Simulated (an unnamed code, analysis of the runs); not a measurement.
# Scatterers in a linear C chain, part 2 of 3

Aim: how strongly do single defects scatter electrons in this chain?

unnamed code; DFT PBE, plane waves, PAW; relaxation of a chain's period (the session's first sound run).

So far. Step 2 (Relaxing the period): The cell's length comes to 1.283 Å with no moment. Step 3 (The perfect wire): At the computed energy nearest the Fermi level there are 2 channels a spin, and the thermal average gives 2.00 G₀.

### 4. Relaxation of the scattering region

This step: DFT PBE, plane waves, PAW; relaxation of a junction in a chain, ends held (unnamed code).

System of this step: linear C chain, one C replaced by Cu. The cell holds 16 atoms: 15 C and 1 Cu. Cell: a = 7.500 Å, b = 7.500 Å, c = 21.528 Å, α = 90.0°, β = 90.0°, γ = 90.0°. Regions: held atoms, 7 atoms (7 C); free atoms, 9 atoms (8 C and 1 Cu). Vacuum lies along a and b. The structure's axis is c.

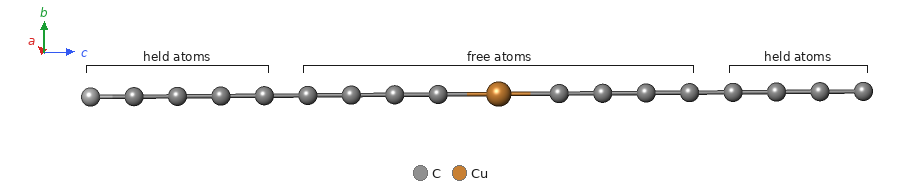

The cell of this step (carbon grey, copper orange). Some periodic images of atoms are drawn too.

9 atoms at the defect are free to relax, while 7 stay where the perfect chain has them, so that the ends still repeat as a lead.

Contents of input.yaml:

```yaml
crystal:
  lattice:
    - [7.5, 0.0, 0.0]
    - [0.0, 7.5, 0.0]
    - [0.0, 0.0, 21.5282488107]
  atoms:
    - { symbol: C, position: [0.5, 0.5, 0.0] }
    - { symbol: C, position: [0.5, 0.5, 0.059573612] }
    - { symbol: C, position: [0.5, 0.5, 0.119147225] }
    - { symbol: C, position: [0.5, 0.5, 0.178720837] }
    - { symbol: C, position: [0.5, 0.5, 0.23829445] }
    - { symbol: C, position: [0.5, 0.5, 0.297868062] }
    - { symbol: C, position: [0.5, 0.5, 0.357441675] }
    - { symbol: C, position: [0.5, 0.5, 0.417015287] }
    - { symbol: Cu, position: [0.5, 0.5, 0.5] }
    - { symbol: C, position: [0.5, 0.5, 0.582984713] }
    - { symbol: C, position: [0.5, 0.5, 0.642558325] }
    - { symbol: C, position: [0.5, 0.5, 0.702131938] }
    - { symbol: C, position: [0.5, 0.5, 0.76170555] }
    - { symbol: C, position: [0.5, 0.5, 0.821279163] }
    - { symbol: C, position: [0.5, 0.5, 0.880852775] }
    - { symbol: C, position: [0.5, 0.5, 0.940426388] }
kpoints:
  mp_grid: { grid: [1, 1, 3] }
scf:
  occupations: { method: fermi_dirac, width: 0.05 }
hamiltonian:
  xc: pbe
relax:
  constraints: [{ sites: [0, 1, 2, 3, 13, 14, 15] }]
  f_tol: 0.03
  max_steps: 40
```

Started as:

```
$ dft run input.yaml --threads 4 --pin off --max-ram 8192MiB --backend cpu --events-out ev --progress --plain --runs-dir out
```

Numbers of over 12 decimals in the logs are rounded to 6 here.

The log of the run:

```text
[...]
Crystal: 16 atoms, lattice volume = 1210.964 Å³
Basis set: ecut = 420 eV, 23647 PW (Γ), exchange–correlation on 108×108×288 points (8 copies of the dense FFT grid, shifted against one another)
Bands: 56, of which v1, the nominal top of the filled ones, is band 40 counted from 1 (39 counted from 0)
Symmetry: 16 space group operations
[...]
k-points: 2 of 3
[...]
SCF iter   1: F=—  HF=-10372.011692 eV  |F-HF|=—  |Δ(HF+E_count)|=         —  Δρ=4.33e-3  dr2=5.06e-1  ethr=1.77e-3  ⟨swp⟩=7.0  Hψ=573  notcnv=0  defer=6
[...]
SCF iter   8: F=-10371.981371 eV  HF=-10371.981368 eV  |F-HF|=3.37e-6  |Δ(HF+E_count)|=   6.79e-5  Δρ=3.91e-5  dr2=1.93e-5  ethr=2.85e-8  ⟨swp⟩=3.5  Hψ=424  notcnv=0
SCF 1 converged in 8 iterations: F = -10371.981371 eV  dr2 = 1.93e-5
[...]
relax step   1: F+E_penalty+E_count = -10371.98137090 eV  Δ(F+E_penalty+E_count) = +0.000e0 eV  max|allowed force component| = 2.719e0 eV/Å  Δτ_max = 0.0000 Å  (8 SCF iters, dr2 threshold 2.25e-5 eV, accepted)
[...]
SCF iter   7: F=-10372.063846 eV  HF=-10372.063854 eV  |F-HF|=8.68e-6  |Δ(HF+E_count)|=   1.25e-5  Δρ=4.41e-5  dr2=2.08e-5  ethr=1.27e-7  ⟨swp⟩=3.0  Hψ=361  notcnv=0
SCF 2 converged in 7 iterations: F = -10372.063846 eV  dr2 = 2.08e-5
relax step   2: F+E_penalty+E_count = -10372.06384556 eV  Δ(F+E_penalty+E_count) = -8.247e-2 eV  max|allowed force component| = 9.782e-1 eV/Å  Δτ_max = 0.0100 Å  (7 SCF iters, dr2 threshold 1.00e-4 eV, accepted)
SCF iter   1: F=—  HF=-10372.086564 eV  |F-HF|=—  |Δ(HF+E_count)|=         —  Δρ=1.40e-3  dr2=4.76e-2  ethr=6.66e-4  ⟨swp⟩=4.0  Hψ=194  notcnv=0  defer=15
[...]
SCF iter   7: F=-10372.078559 eV  HF=-10372.078558 eV  |F-HF|=9.16e-7  |Δ(HF+E_count)|=   1.67e-5  Δρ=2.46e-5  dr2=6.43e-6  ethr=7.57e-8  ⟨swp⟩=4.0  Hψ=336  notcnv=0
SCF 3 converged in 7 iterations: F = -10372.078559 eV  dr2 = 6.43e-6
relax step   3: F+E_penalty+E_count = -10372.07855885 eV  Δ(F+E_penalty+E_count) = -1.471e-2 eV  max|allowed force component| = 8.508e-2 eV/Å  Δτ_max = 0.0056 Å  (7 SCF iters, dr2 threshold 5.98e-5 eV, accepted)
[...]
relax step   4: F+E_penalty+E_count = -10372.07862084 eV  Δ(F+E_penalty+E_count) = -6.199e-5 eV  max|allowed force component| = 3.226e-2 eV/Å  Δτ_max = 0.0011 Å  (8 SCF iters, accepted)
SCF iter   1: F=—  HF=-10372.078814 eV  |F-HF|=—  |Δ(HF+E_count)|=         —  Δρ=5.81e-5  dr2=5.76e-5  ethr=1.85e-6  ⟨swp⟩=3.0  Hψ=170  notcnv=0  defer=15
[...]
SCF iter   7: F=-10372.078628 eV  HF=-10372.078628 eV  |F-HF|=1.34e-9  |Δ(HF+E_count)|=   3.82e-8  Δρ=1.35e-6  dr2=2.65e-8  ethr=1.27e-10  ⟨swp⟩=4.0  Hψ=330  notcnv=0
SCF 5 converged in 7 iterations: F = -10372.078628 eV  dr2 = 2.65e-8
relax step   5: F+E_penalty+E_count = -10372.07862771 eV  Δ(F+E_penalty+E_count) = -6.877e-6 eV  max|allowed force component| = 6.223e-3 eV/Å  Δτ_max = 0.0004 Å  (7 SCF iters, accepted)
SCF converged after 7 iterations
Free energy (F): -10372.078628 eV
[...]
Internal energy: -10371.989056 eV  (E = F + TS)
E sigma→0 (E₀):  -10372.033842 eV
Entropy (-TS):   -0.089572 eV (-5.598 meV/atom)
Fermi energy:    -3.782929 eV
[...]
--- Forces (eV/Å), atoms counted from 1 ---
  atom   1  C      0.00000000     0.00000000     0.00000000
  atom   2  C      0.00000000     0.00000000    -0.40341146
  atom   3  C      0.00000000     0.00000000     0.88962237
  atom   4  C      0.00000000     0.00000000    -0.83097732
  atom   5  C      0.00000000     0.00000000    -0.00139411
  atom   6  C      0.00000000     0.00000000     0.00118250
  atom   7  C      0.00000000     0.00000000    -0.00622336
  atom   8  C      0.00000000     0.00000000    -0.00565256
  atom   9  Cu     0.00000000     0.00000000     0.00000000
  atom  10  C      0.00000000     0.00000000     0.00565256
  atom  11  C      0.00000000     0.00000000     0.00622336
  atom  12  C      0.00000000     0.00000000    -0.00118250
  atom  13  C      0.00000000     0.00000000     0.00139411
  atom  14  C      0.00000000     0.00000000     0.83097732
  atom  15  C      0.00000000     0.00000000    -0.88962237
  atom  16  C      0.00000000     0.00000000     0.40341146
  max |Σ_I F_I| component: 5.55e-17 eV/Å
--- Relaxed structure (5 steps of the walk, 5 accepted, 0 SCFs on fresh bases) ---
  F+E_penalty+E_count = -10372.07862771 eV   max|allowed force component| = 6.223e-3 eV/Å
  atoms:
    - { symbol: C, position: [0.5, 0.5, 0.0] }
    - { symbol: C, position: [0.5, 0.5, 0.059574] }
    - { symbol: C, position: [0.5, 0.5, 0.119147] }
    - { symbol: C, position: [0.5, 0.5, 0.178721] }
    - { symbol: C, position: [0.5, 0.5, 0.238729] }
    - { symbol: C, position: [0.5, 0.5, 0.297333] }
    - { symbol: C, position: [0.5, 0.5, 0.358102] }
    - { symbol: C, position: [0.5, 0.5, 0.416529] }
    - { symbol: Cu, position: [0.5, 0.5, 0.500000] }
    - { symbol: C, position: [0.5, 0.5, 0.583471] }
    - { symbol: C, position: [0.5, 0.5, 0.641898] }
    - { symbol: C, position: [0.5, 0.5, 0.702667] }
    - { symbol: C, position: [0.5, 0.5, 0.761271] }
    - { symbol: C, position: [0.5, 0.5, 0.821279] }
    - { symbol: C, position: [0.5, 0.5, 0.880853] }
    - { symbol: C, position: [0.5, 0.5, 0.940426388] }
```

Elapsed: 13 s, on 4 threads of Arm Neoverse V1, shared host; peak memory 1.2 GiB.

The steps of the relaxation:

```tsv
step	energy less that of the first step (eV)	largest force component (eV/Å)
1	0.0000	2.7186
2	-0.0825	0.9782
3	-0.0972	0.0851
4	-0.0973	0.0323
5	-0.0973	0.0062
```

The run keeps the 16 symmetry operations that it works with, so distortions that break them were not tested.

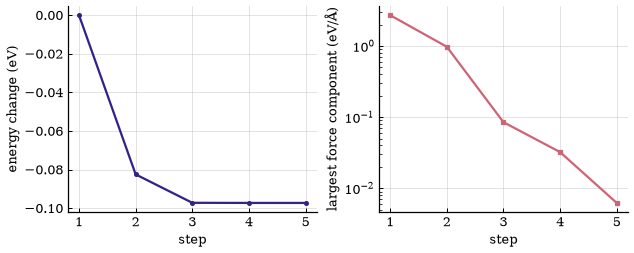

Energy and largest force along the relaxation.

The atoms that moved most (Å):

```tsv
atom	dx	dy	dz	length
C11	0.000	0.000	-0.014	0.014
C7	0.000	0.000	0.014	0.014
C6	0.000	0.000	-0.012	0.012
C12	0.000	0.000	0.012	0.012
C8	0.000	0.000	-0.010	0.010
C10	0.000	0.000	0.010	0.010
C13	0.000	0.000	-0.009	0.009
C5	0.000	0.000	0.009	0.009
```

This step gave:

| Property | Result |
| --- | --- |
| energy at zero smearing | -10372.0338 eV |

The largest force component on a free atom ends at 0.006 eV/Å, under the limit of 0.03. Cu ends nearest to C at 1.80 Å and C at 1.80 Å.

### 5. The open system, defect one C replaced by Cu

This step: DFT PBE, plane waves, PAW; transmission of a junction in a chain (unnamed code).

The cell is now read as a scatterer between two semi-infinite leads, named by two sites one period apart. The scattering states in its self-consistent potential are matched to the leads' states at each energy. One point across is taken, as for a wire in vacuum.

Contents of input.yaml:

```yaml
crystal:
  lattice:
    - [7.5, 0.0, 0.0]
    - [0.0, 7.5, 0.0]
    - [0.0, 0.0, 21.5282488107]
  atoms:
    - { symbol: C, position: [0.5, 0.5, 0.0] }
    - { symbol: C, position: [0.5, 0.5, 0.059573612] }
    - { symbol: C, position: [0.5, 0.5, 0.119147225] }
    - { symbol: C, position: [0.5, 0.5, 0.178720837] }
    - { symbol: C, position: [0.5, 0.5, 0.238728872] }
    - { symbol: C, position: [0.5, 0.5, 0.2973334092] }
    - { symbol: C, position: [0.5, 0.5, 0.3581019276] }
    - { symbol: C, position: [0.5, 0.5, 0.4165292513] }
    - { symbol: Cu, position: [0.5, 0.5, 0.5] }
    - { symbol: C, position: [0.5, 0.5, 0.5834707487] }
    - { symbol: C, position: [0.5, 0.5, 0.6418980724] }
    - { symbol: C, position: [0.5, 0.5, 0.7026665908] }
    - { symbol: C, position: [0.5, 0.5, 0.761271128] }
    - { symbol: C, position: [0.5, 0.5, 0.821279163] }
    - { symbol: C, position: [0.5, 0.5, 0.880852775] }
    - { symbol: C, position: [0.5, 0.5, 0.940426388] }
kpoints:
  mp_grid: { grid: [1, 1, 6] }
scf:
  occupations: { method: fermi_dirac, width: 0.05 }
hamiltonian:
  xc: pbe
output:
  transmission:
    e_range: [-2, 2]
    de: 0.035
    kmesh: [1, 1]
    reduced_basis: true
    leads: [[15, 0]]
  dos: { projected: true, e_range: [-4, 3] }
  write_potential: true
  write_density: true
  volumetric_format: npy
  elf: true
```

The log of the run:

```text
[...]
Crystal: 16 atoms, lattice volume = 1210.964 Å³
Basis set: ecut = 420 eV, 23647 PW (Γ)
Bands: 56, of which v1, the nominal top of the filled ones, is band 40 counted from 1 (39 counted from 0)
Symmetry: 16 space group operations
[...]
k-points: 4 of 6
[...]
SCF iter   1: F=—  HF=-10372.131744 eV  |F-HF|=—  |Δ(HF+E_count)|=         —  Δρ=4.32e-3  dr2=5.16e-1  ethr=1.77e-3  ⟨swp⟩=7.0  Hψ=1144  notcnv=0  defer=18
[...]
SCF iter  13: F=-10372.097972 eV  HF=-10372.097972 eV  |F-HF|=1.16e-8  |Δ(HF+E_count)|=   7.35e-9  Δρ=1.19e-6  dr2=2.65e-8  ethr=1.27e-10  ⟨swp⟩=23.0  Hψ=1525  notcnv=0
SCF 1 converged in 13 iterations: F = -10372.097972 eV  dr2 = 2.65e-8
[...]
transmission: 27 of 162 steps passed
transmission: 54 of 162 steps passed
[...]
transmission: 162 of 162 steps passed
WARN: The output density's exchange-correlation potential varies sharply where the density is thin. Do not read a vacuum level from v_tot or v_xc, or from such a field of the output density. On a cell that repeats whose density bears no net charge and no dipole along the vacuum's axis use v_es (v_loc + v_h of the components); under efield.dipole_correction with no amplitude use v_es + v_field, which holds any externa [...]
SCF converged after 13 iterations
Free energy (F): -10372.097972 eV
[...]
Internal energy: -10372.031276 eV  (E = F + TS)
E sigma→0 (E₀):  -10372.064624 eV
Entropy (-TS):   -0.066696 eV (-4.168 meV/atom)
Fermi energy:    -3.789853 eV
[...]
--- Band table (eV) ---
  k-point 0: bands = [... 36 lower, -5.1951, -5.0233, -5.0233, -3.4990, -3.4990, -2.4235, -2.4235, -0.5109, ... 12 higher]
  k-point 1: bands = [... 36 lower, -5.1951, -4.9025, -4.9025, -3.5852, -3.5852, -2.3323, -2.3323, -0.6643, ... 12 higher]
  k-point 2: bands = [... 36 lower, -5.1951, -4.7044, -4.7044, -3.7572, -3.7572, -2.1498, -2.1498, -0.9144, ... 12 higher]
  k-point 3: bands = [... 36 lower, -5.1951, -4.6030, -4.6030, -3.8529, -3.8529, -2.0495, -2.0495, -1.0368, ... 12 higher]
--- Transmission ---
  basis      : 497 plane waves across, 27 finite elements along
  points     : 1, standing for a mesh of 1 x 1
[...]
crystal 0  : C1, at the sites [15, 0], period 1.2825 Å, over 11.54 Å; its Hamiltonian steps by up to 26.3 meV: too much for a lead, lay more layers or, if its atoms are ordered, name the step of that order
[...]
filled         : 138.5 meV over the level at which it is neutral
    channels       : 2.000000e0 a spin
[...]
junction   : crystal 0 to crystal 0, 0.11 to 20.36 Å
    transmission   : 3.745365e-1 a spin
    error estimate : 7.429325e-5 a spin from the reduction of the transverse basis, at the most 1.145516e-4 at -1.965000 eV
    conductance    : 5.1472e13 S/m² at 300 K (5.1455e13 on every other energy)
    error estimate : 0.0 % from the energy spacing and 0.0 % from band edges of the leads and from resonances (wavevectors taken as independent; lower de), 0.0 % from the reduction of the transverse basis, 3.3 % from the steps of its leads' Hamiltonians or their offsets (lay more layers), 9.3 % from the distance to neutral
    resistance     : 1.5798e-2 Ω µm² beyond half of each lead's own
```

It took 22 s on 4 threads; peak memory 1.8 GiB; 78 s of CPU time.

Numbers from this step:

| Property | Result |
| --- | --- |
| energy at zero smearing | -10372.0646 eV |
| transmission at the energy nearest the Fermi level, one spin | 0.3745 |
| step of the lead's Hamiltonian | 26.3 meV |
| conductance of the junction | 0.3737 G₀ |

Table of transmission, one spin by energy, zero at the Fermi level:

```tsv
energy (eV)	transmission, one spin
-2.0000	1.38
-1.7550	1.15
-1.5100	0.979
-1.2650	0.845
-0.9850	0.717
-0.7400	0.615
-0.4950	0.521
-0.2500	0.440
-0.0050	0.375
0.2400	0.325
0.4850	0.292
0.7650	0.270
1.0100	0.264
1.2550	0.270
1.5000	0.285
1.7450	0.312
```

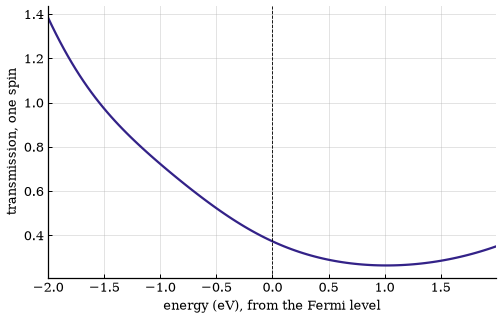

Transmission, one spin against energy.

The open channels of the lead, one spin stays at 2 for energy from -2 to 1.99 eV.

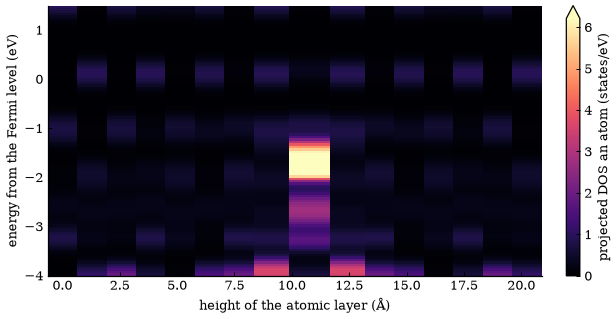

Projected DOS an atom over height of the atomic layer and energy from the Fermi level. Layers: C C C C C C C C Cu C C C C C C C (hydrogen named only where alone); broadened by a Gaussian of 0.15 eV, since few k-points sample the long cell.

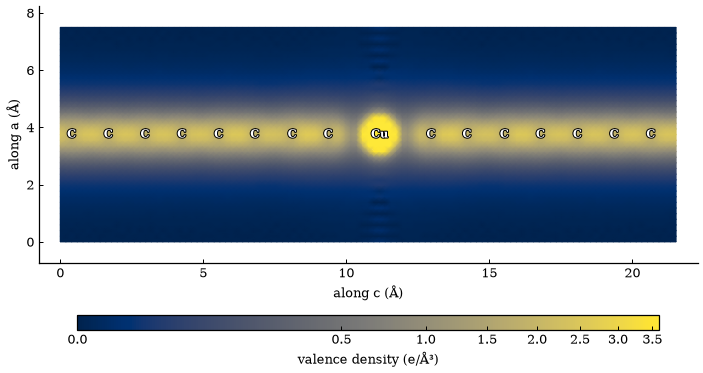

Valence density in the ca plane at fractional y = 0.500, with atoms of C and Cu within 0.2 Å of it. It is the smooth field of the valence electrons, not physical close to the nuclei. The colour scale is stretched toward low values.

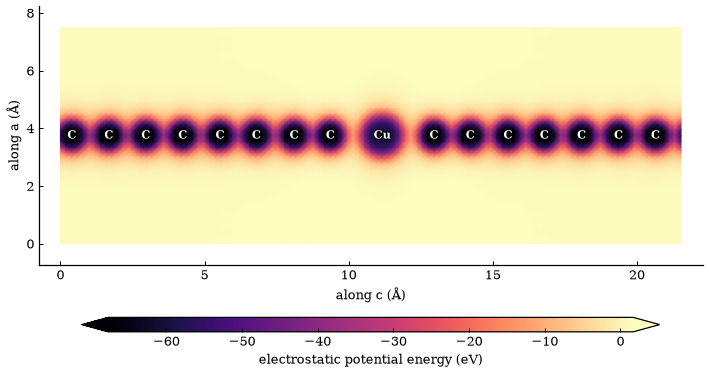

Electrostatic potential energy in the ca plane at fractional y = 0.500, with atoms of C and Cu within 0.2 Å of it. With pseudopotentials it is smooth inside the atoms' cores, unlike the true potential.

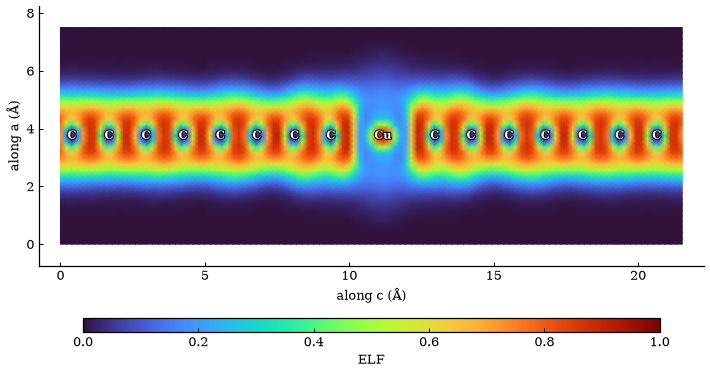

ELF in the ca plane at fractional y = 0.500, with atoms of C and Cu within 0.2 Å of it. It is the smooth field of the valence electrons, not physical close to the nuclei.

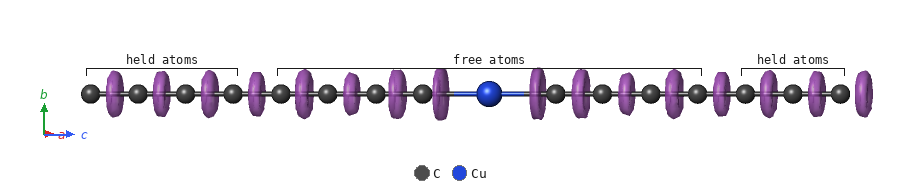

Surface of ELF = 0.83.

By hand: the program gives 5.1472 × 10^13 S/m² over the cell's cross-section of 56.25 Å² = 5.625 × 10^-19 m², so one cell conducts 2.895 × 10^-5 S. Divided by G0 = 2e²/h = 7.748 × 10^-5 S this is 0.374 G0, a resistance of 34.5 kΩ.

The conductance is 0.374 G₀, with 2 channels a spin open in the lead. The lead's Hamiltonian steps by 26.3 meV, which the program calls too much for a lead. The largest term of the program's error estimate is 9 %.

### 6. Conductance and thermopower from T(E)

This step: Landauer integrals over the computed T(E), interpolated linearly between its energies (analysis of the runs above).

Conductance and thermopower are moments of T(E) over the thermal window; sliding the window along E stands for a gate that leaves T(E) rigid.

This step gave:

```
conductance at 300 K, interpolated from T(E) : 0.3737 G₀
thermopower at 300 K                         : 4.567 μV/K
Lorenz number over L0                        : 1.001
```

T(E) held rigid; rough near sharp steps of T(E). The conductance at 300 K by shift of the leads' level:

```tsv
shift of the leads' level (eV)	conductance at 300 K (G₀)
-1.50	0.973
-1.25	0.838
-1.00	0.723
-0.75	0.619
-0.50	0.523
-0.25	0.441
0.00	0.374
0.25	0.324
0.50	0.290
0.75	0.271
1.00	0.265
1.25	0.270
1.50	0.286
```

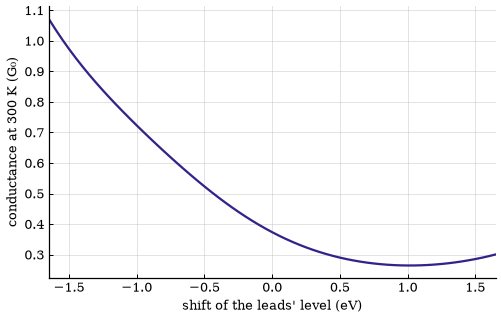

Conductance at 300 K against shift of the leads' level.

T(E) held rigid; rough near sharp steps of T(E). The thermopower at 300 K by shift of the leads' level:

```tsv
shift of the leads' level (eV)	thermopower at 300 K (μV/K)
-1.50	4.57
-1.25	4.29
-1.00	4.40
-0.75	4.74
-0.50	5.03
-0.25	5.01
0.00	4.57
0.25	3.74
0.50	2.63
0.75	1.37
1.00	0.0796
1.25	-1.14
1.50	-2.22
```

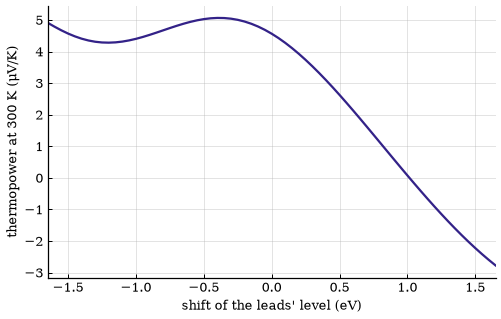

Thermopower at 300 K against shift of the leads' level.

The two levels move by half the bias each and T(E) is held rigid. Table of current from the zero-bias T(E) by bias:

```tsv
bias (V)	current from the zero-bias T(E) (μA)
0.000	0
0.100	2.90
0.200	5.80
0.300	8.71
0.400	11.6
0.500	14.6
0.600	17.6
0.700	20.6
0.800	23.6
0.900	26.7
1.000	29.8
1.100	33.0
1.200	36.2
1.300	39.5
1.400	42.9
1.500	46.3
1.600	49.8
1.700	53.3
1.800	57.0
1.900	60.7
2.000	64.5
```

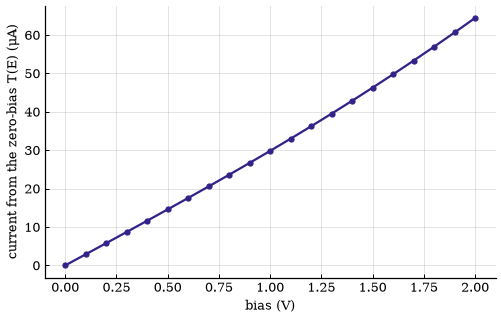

Current from the zero-bias T(E), plotted against bias.

By hand, Mott's formula: S = −(π²k²T/3e) d ln T/dE, and π²k²T/3e = 7.33 μV/K × eV at 300 K. The computed T is 0.392 at -0.075 eV and 0.359 at +0.065 eV, so d ln T/dE ≈ -0.625 per eV and S ≈ 4.58 μV/K, against 4.57 from the integrals.

The thermopower is 4.57 μV/K. The Lorenz ratio is 1.00, where the Wiedemann-Franz law gives 1. Moving the level by up to 0.1 eV either way gives 4.3 to 4.8 μV/K.

(Continued in part 3 of 3.)

[Logs are printed without paths, hosts, clocks, repeated set-up lines and the standing remarks that a program may print on its own settings, such as how far it seeks lower states.]

[Hosts, paths, dates, database ids (printed as entryN), source tags and the programs' standing remarks are cut or masked in the printed files.]
